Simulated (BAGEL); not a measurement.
**HF/6-31G(d) (density fitting with cc-pvqz-jkfit, spherical functions) run of C2H6BN (SMILES [BH3-]C#[N+]C)**

What is the vertical ionisation energy of C2H6BN at HF/6-31G* (density fitting with cc-pvqz-jkfit, spherical functions)? 

Program for the calculation: BAGEL 1.2.2.

### Step 1. The system as given

C2H6BN has 10 atoms, charge 0, and is taken as a singlet. SMILES: `[BH3-]C#[N+]C`. The coordinates come from a PBE0-D4/def2-TZVP relaxation.

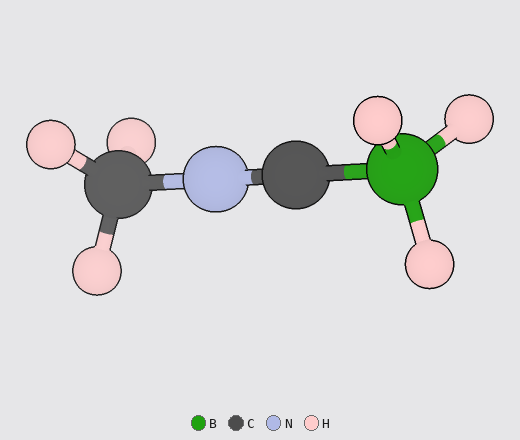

Viewed from a chosen angle; boron green, carbon dark grey, nitrogen light blue, hydrogen pink.

### Step 2. A single-point energy at HF/6-31G(d) (density fitting with cc-pvqz-jkfit, spherical functions)

Input file input.json:

```json
{ "bagel": [

{
  "title": "molecule",
  "basis": "6-31gs.json",
  "df_basis": "cc-pvqz-jkfit",
  "angstrom": true,
  "geometry": [
    { "atom": "B", "xyz": [   -1.081490,    1.190110,   -1.304370 ] },
    { "atom": "C", "xyz": [   -0.280220,    0.307620,   -0.337860 ] },
    { "atom": "N", "xyz": [    0.322890,   -0.356720,    0.389990 ] },
    { "atom": "C", "xyz": [    1.058250,   -1.164470,    1.276290 ] },
    { "atom": "H", "xyz": [   -1.406670,    0.471340,   -2.224980 ] },
    { "atom": "H", "xyz": [   -2.032680,    1.600560,   -0.674520 ] },
    { "atom": "H", "xyz": [   -0.331540,    2.078420,   -1.648510 ] },
    { "atom": "H", "xyz": [    1.114260,   -2.181710,    0.886430 ] },
    { "atom": "H", "xyz": [    2.067550,   -0.765500,    1.386090 ] },
    { "atom": "H", "xyz": [    0.569650,   -1.179670,    2.251460 ] }
  ]
},
{
  "title": "hf"
},
{
  "title": "print",
  "file": "orbitals.molden",
  "orbitals": true
}

]}
```

The basis set 6-31G* is read from a file made from the Basis Set Exchange's data (not shown).

Command:

```sh
BAGEL_NUM_THREADS=1 BAGEL input.json > input.out
```

What it wrote:

```text
* using 1 threads per process

  ===============================================================
  ===============================================================

  *** Geometry ***

  { "atom" : "B", "xyz" : [     -2.043720,      2.248982,     -2.464902 ] },
  { "atom" : "C", "xyz" : [     -0.529539,      0.581318,     -0.638463 ] },
  { "atom" : "N", "xyz" : [      0.610174,     -0.674103,      0.736974 ] },
  { "atom" : "C", "xyz" : [      1.999803,     -2.200529,      2.411839 ] },
  { "atom" : "H", "xyz" : [     -2.658221,      0.890704,     -4.204603 ] },
  { "atom" : "H", "xyz" : [     -3.841209,      3.024620,     -1.274658 ] },
  { "atom" : "H", "xyz" : [     -0.626520,      3.927645,     -3.115232 ] },
  { "atom" : "H", "xyz" : [      2.105646,     -4.122834,      1.675110 ] },
  { "atom" : "H", "xyz" : [      3.907103,     -1.446585,      2.619330 ] },
  { "atom" : "H", "xyz" : [      1.076482,     -2.229253,      4.254643 ] },

  Number of auxiliary basis functions:      730

  Since a DF basis is specified, we compute 2- and 3-index integrals:
    o Being stored without compression. Storage requirement is 0.027 GB

  Number of basis functions:       68
  Number of electrons      :       30

    * METHOD: MOLECULE                             0.46

  *** RHF ***

  === Nuclear Repulsion ===
   101.5309635609

      * DIIS with orbital gradients will be used.

  === RHF iteration (6-31gs.json) ===
      0       -158.21872454          0.01503713           0.06
      1       -158.29874845          0.00742498           0.06
      2       -158.31184688          0.00301594           0.06
      3       -158.31451918          0.00051703           0.06
      4       -158.31462613          0.00009218           0.06
      5       -158.31463108          0.00002811           0.09
      6       -158.31463149          0.00000958           0.06
      7       -158.31463154          0.00000186           0.06
      8       -158.31463154          0.00000099           0.06
      9       -158.31463154          0.00000031           0.06
     10       -158.31463154          0.00000006           0.06
     11       -158.31463154          0.00000002           0.06
     12       -158.31463154          0.00000001           0.06
    * SCF iteration converged.

    * Permanent dipole moment:
           (   -1.414125,     1.555946,    -1.705264) a.u.

    * METHOD: HF                                   0.92

    * METHOD: PRINT                                0.01

  ===============================================================
```

Run time: 1.6 s. Hardware: 1 thread of Arm Neoverse V2, shared host; peak memory 0.11 GiB.

### Step 3. The doublet cation

Input file job.json:

```json
{ "bagel": [

{
  "title": "molecule",
  "basis": "6-31gs.json",
  "df_basis": "cc-pvqz-jkfit",
  "angstrom": true,
  "geometry": [
    { "atom": "B", "xyz": [      -1.081490,       1.190110,      -1.304370 ] },
    { "atom": "C", "xyz": [      -0.280220,       0.307620,      -0.337860 ] },
    { "atom": "N", "xyz": [       0.322890,      -0.356720,       0.389990 ] },
    { "atom": "C", "xyz": [       1.058250,      -1.164470,       1.276290 ] },
    { "atom": "H", "xyz": [      -1.406670,       0.471340,      -2.224980 ] },
    { "atom": "H", "xyz": [      -2.032680,       1.600560,      -0.674520 ] },
    { "atom": "H", "xyz": [      -0.331540,       2.078420,      -1.648510 ] },
    { "atom": "H", "xyz": [       1.114260,      -2.181710,       0.886430 ] },
    { "atom": "H", "xyz": [       2.067550,      -0.765500,       1.386090 ] },
    { "atom": "H", "xyz": [       0.569650,      -1.179670,       2.251460 ] }
  ]
},

{
  "title": "uhf",
  "charge": 1,
  "nopen": 1
},

{
  "title": "print",
  "file": "orbitals.molden",
  "orbitals": true
}

]}
```

The basis set 6-31G* is read from a file made from the Basis Set Exchange's data (not shown).

Command:

```sh
BAGEL_NUM_THREADS=1 BAGEL job.json > job.out
```

What it wrote:

```text
* using 1 threads per process

  ===============================================================
  ===============================================================

  *** Geometry ***

  { "atom" : "B", "xyz" : [     -2.043720,      2.248982,     -2.464902 ] },
  { "atom" : "C", "xyz" : [     -0.529539,      0.581318,     -0.638463 ] },
  { "atom" : "N", "xyz" : [      0.610174,     -0.674103,      0.736974 ] },
  { "atom" : "C", "xyz" : [      1.999803,     -2.200529,      2.411839 ] },
  { "atom" : "H", "xyz" : [     -2.658221,      0.890704,     -4.204603 ] },
  { "atom" : "H", "xyz" : [     -3.841209,      3.024620,     -1.274658 ] },
  { "atom" : "H", "xyz" : [     -0.626520,      3.927645,     -3.115232 ] },
  { "atom" : "H", "xyz" : [      2.105646,     -4.122834,      1.675110 ] },
  { "atom" : "H", "xyz" : [      3.907103,     -1.446585,      2.619330 ] },
  { "atom" : "H", "xyz" : [      1.076482,     -2.229253,      4.254643 ] },

  Number of auxiliary basis functions:      730

  Since a DF basis is specified, we compute 2- and 3-index integrals:
    o Being stored without compression. Storage requirement is 0.027 GB

  Number of basis functions:       68
  Number of electrons      :       30

    * METHOD: MOLECULE                             0.46

  *** Open-shell HF ***

  === Nuclear Repulsion ===
   101.5309635609

      * DIIS with orbital gradients will be used.

  === UHF iteration (6-31gs.json) ===
      0       -157.82740688          0.02641789           0.11
      1       -157.91788549          0.01204475           0.11
      2       -157.93612525          0.00898493           0.11
      3       -157.94444952          0.00293145           0.11
      4       -157.94996491          0.00145063           0.11
      5       -157.95150643          0.00060564           0.11
      6       -157.95172910          0.00023310           0.11
      7       -157.95177115          0.00013185           0.11
      8       -157.95180377          0.00005799           0.11
      9       -157.95181372          0.00004385           0.11
     10       -157.95181810          0.00003785           0.11
     11       -157.95182194          0.00003753           0.11
     12       -157.95182260          0.00003770           0.11
     13       -157.95181749          0.00003614           0.11
     14       -157.95181202          0.00003314           0.11
     15       -157.95180331          0.00002405           0.11
     16       -157.95179974          0.00001674           0.11
     17       -157.95179949          0.00001210           0.11
     18       -157.95180398          0.00000953           0.11
     19       -157.95180734          0.00000805           0.11
     20       -157.95180955          0.00000771           0.11
     21       -157.95181169          0.00000728           0.11
     22       -157.95181498          0.00000656           0.12
     23       -157.95181610          0.00000648           0.11
     24       -157.95181656          0.00000638           0.11
     25       -157.95181630          0.00000621           0.11
     26       -157.95181607          0.00000563           0.11
     27       -157.95181599          0.00000463           0.11
     28       -157.95181664          0.00000243           0.11
     29       -157.95181719          0.00000161           0.11
     30       -157.95181742          0.00000155           0.11
     31       -157.95181770          0.00000113           0.11
     32       -157.95181786          0.00000093           0.11
     33       -157.95181791          0.00000084           0.11
     34       -157.95181792          0.00000082           0.11
     35       -157.95181792          0.00000077           0.11
     36       -157.95181792          0.00000069           0.11
     37       -157.95181793          0.00000068           0.11
     38       -157.95181794          0.00000064           0.11
     39       -157.95181796          0.00000063           0.11
     40       -157.95181798          0.00000062           0.11
     41       -157.95181798          0.00000060           0.11
     42       -157.95181799          0.00000047           0.11
     43       -157.95181801          0.00000029           0.11
     44       -157.95181801          0.00000011           0.11
     45       -157.95181801          0.00000008           0.11
     46       -157.95181801          0.00000005           0.12
     47       -157.95181801          0.00000004           0.11
     48       -157.95181801          0.00000003           0.11
     49       -157.95181801          0.00000003           0.11
     50       -157.95181801          0.00000003           0.11
     51       -157.95181801          0.00000002           0.11
     52       -157.95181801          0.00000001           0.11
     53       -157.95181801          0.00000001           0.11
     54       -157.95181801          0.00000001           0.11
     55       -157.95181801          0.00000001           0.11
    * SCF iteration converged.

    * S^2 (UHF) is 0.8343

    * Permanent dipole moment:
           (    0.123660,    -0.450362,    -0.004045) a.u.

    * METHOD: UHF                                  6.16

    * METHOD: PRINT                                0.01

  ===============================================================
```

Wall time 6.9 s (1 thread of Arm Neoverse V2, shared host); peak memory 0.12 GiB.

### Step 4. Results

At HF/6-31G* (density fitting with cc-pvqz-jkfit, spherical functions):

| quantity | value |
| --- | --- |
| singlet C2H6BN: total energy | -158.31463 Eh |
| singlet C2H6BN: dipole moment | 6.88 D |
| singlet C2H6BN: HOMO energy | -11.18 eV |
| singlet C2H6BN: LUMO energy | 4.21 eV |
| singlet C2H6BN: HOMO–LUMO gap | 15.39 eV |
| doublet cation: total energy | -157.95182 Eh |
| doublet cation: ⟨S²⟩ | 0.834 |
| vertical ionisation energy (to the doublet cation) | 9.873 eV |

Removing an electron at fixed nuclei costs 9.87 eV (953 kJ/mol). The negative HOMO energy of the first species, 11.18 eV, lies 1.31 eV above that difference.
